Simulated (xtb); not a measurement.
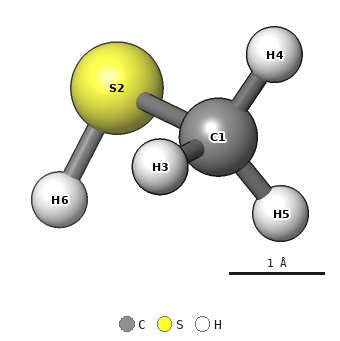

*The structure as given in the input (ball-and-stick view, seen at a tilt; atoms are numbered from 1 in the order of the input).*

Bond lengths as drawn: C–H 1.09 Å, C–S 1.82 Å and H–S 1.33 Å.

# Energy and gradient calculation of CH$_{4}$S

CH$_{4}$S, SMILES CS, computed with GFN-FF (xtb 6.7.1).

The geometry comes from this level: GFN2-xTB.

### Input (coord)
```
$coord angs
    -0.1476000    -0.2922400    -0.3836400  C
     0.5663700     0.0454100     1.2570200  S
    -1.1776900     0.0507700    -0.4129200  H
    -0.1116300    -1.3687000    -0.5177300  H
     0.4464000     0.1966700    -1.1499400  H
     0.4241400     1.3681000     1.2072000  H
$end
```

Run on 1 thread of Intel Xeon @ 2.90GHz (Ice Lake), 64 GiB of memory available, shared host.

Launch command:
```bash
xtb coord --grad --gff > out.txt 2> xtb.err
```

### The program's output
```
* xtb version 6.7.1
   ID    Z sym.   atoms
    1    6 C      1
    2   16 S      2
    3    1 H      3-6

           -------------------------------------------------
          |                Calculation Setup                |
           -------------------------------------------------

          program call               : xtb coord --grad --gff
          coordinate file            : coord
          omp threads                :                     1

          ==================== Thresholds ====================
          CN  :   150.00000
          rep :   500.00000
          disp:  2500.00000
          HB1 :   250.00000
          HB2 :   450.00000

          Pauling EN used:
          Z : 1  EN :  2.20
          Z : 6  EN :  2.55
          Z :16  EN :  2.58
          electric field strengths (au): 0.000

           -------------------------------------------------
          |           Force Field Initialization            |
           -------------------------------------------------

          distances ...
          ----------------------------------------
          generating topology and atomic info file ...
          pair mat ...
          computing topology distances matrix with Floyd-Warshall algo ...
          making topology EEQ charges ...
          #fragments for EEQ constrain: 1
          ----------------------------------------
          generating topology and atomic info file ...
          pair mat ...
          computing topology distances matrix with Floyd-Warshall algo ...
          making topology EEQ charges ...
          #fragments for EEQ constrain: 1
          rings ...
          # BATM   6
          # H in HB   1

  atom   neighbors  erfCN metchar sp-hybrid imet pi  qest     coordinates
    1  C       4    3.48   0.00         3    0    0  -0.037   -0.278924   -0.552254   -0.724975
    2  S       2    1.92   0.00         3    0    0  -0.140    1.070284    0.085812    2.375424
    3  H       1    0.97   0.00         0    0    0   0.037   -2.225512    0.095941   -0.780306
    4  H       1    0.97   0.00         0    0    0   0.037   -0.210950   -2.586468   -0.978368
    5  H       1    0.97   0.00         0    0    0   0.037    0.843574    0.371652   -2.173072
    6  H       1    0.98   0.00         0    0    0   0.064    0.801508    2.585334    2.281277

          #atoms :   6
          #bonds :   5
          #angl  :   7
          #tors  :   3
          #nmol  :   1
          #optfrag :   1
           -------------------------------------------------
          |                   G F N - F F                   |
          |          A general generic force-field          |
          |                  Version 1.0.3                  |
           -------------------------------------------------
          Number of HB bonds (bound hydrogen)     0
          Number of HB bonds (unbound hydrogen)   0
          Number of XB bonds                      0

 E+G (total)                   0 d,  0 h,  0 min,  0.000 sec
 distance/D3 list               ...        0 min,  0.000 sec (  1.224%)
 non bonded repulsion           ...        0 min,  0.000 sec ( 17.571%)
 dCN                            ...        0 min,  0.000 sec (  3.151%)
 EEQ energy and q               ...        0 min,  0.000 sec ( 13.033%)
 D3                             ...        0 min,  0.000 sec ( 11.981%)
 EEQ gradient                   ...        0 min,  0.000 sec (  6.092%)
 bonds                          ...        0 min,  0.000 sec (  8.767%)
 bend and torsion               ...        0 min,  0.000 sec ( 11.870%)
 bonded ATM                     ...        0 min,  0.000 sec (  4.587%)
 HB/XB (incl list setup)        ...        0 min,  0.000 sec ( 11.766%)

         :::::::::::::::::::::::::::::::::::::::::::::::::::::
         ::                     SUMMARY                     ::
         :::::::::::::::::::::::::::::::::::::::::::::::::::::
         :: total energy              -0.700249059639 Eh    ::
         :: gradient norm              0.032302515030 Eh/a0 ::
         ::.................................................::
         :: bond energy               -0.724498188241 Eh    ::
         :: angle energy               0.002134537256 Eh    ::
         :: torsion energy             0.000000588271 Eh    ::
         :: repulsion energy           0.029742512181 Eh    ::
         :: electrostat energy        -0.006022938532 Eh    ::
         :: dispersion energy         -0.001600771482 Eh    ::
         :: HB energy                  0.000000000000 Eh    ::
         :: XB energy                  0.000000000000 Eh    ::
         :: bonded atm energy         -0.000004799093 Eh    ::
         :: external energy            0.000000000000 Eh    ::
         :: add. restraining           0.000000000000 Eh    ::
         :: total charge               0.000000000000 e     ::
         :::::::::::::::::::::::::::::::::::::::::::::::::::::

           -------------------------------------------------
          |                Property Printout                |
           -------------------------------------------------

molecular dipole:
                 x           y           z       tot (Debye)
 q only:       -0.175       0.120      -0.363       1.068

           -------------------------------------------------
          | TOTAL ENERGY               -0.700249059639 Eh   |
          | GRADIENT NORM               0.032302515030 Eh/α |
           -------------------------------------------------
########################################################################
[WARNING] Runtime exception occurred
-1- gfnff_setup: Could not read topology file.
########################################################################

------------------------------------------------------------------------
------------------------------------------------------------------------
 total:
 *  cpu-time:     0 d,  0 h,  0 min,  0.002 sec
 * ratio c/w:     0.998 speedup
 SCF:
 *  cpu-time:     0 d,  0 h,  0 min,  0.000 sec
 * ratio c/w:     0.998 speedup
```

### Standard error
```
normal termination of xtb
```

### Results in brief

| quantity | value |
| --- | --- |
| outcome | converged |
| total energy | −0.700249 hartree |
| dispersion energy | −0.001601 hartree |
| largest force | 1.371 eV/Å |
| dipole moment | 1.07 D |
| peak memory | 0.069 GiB |
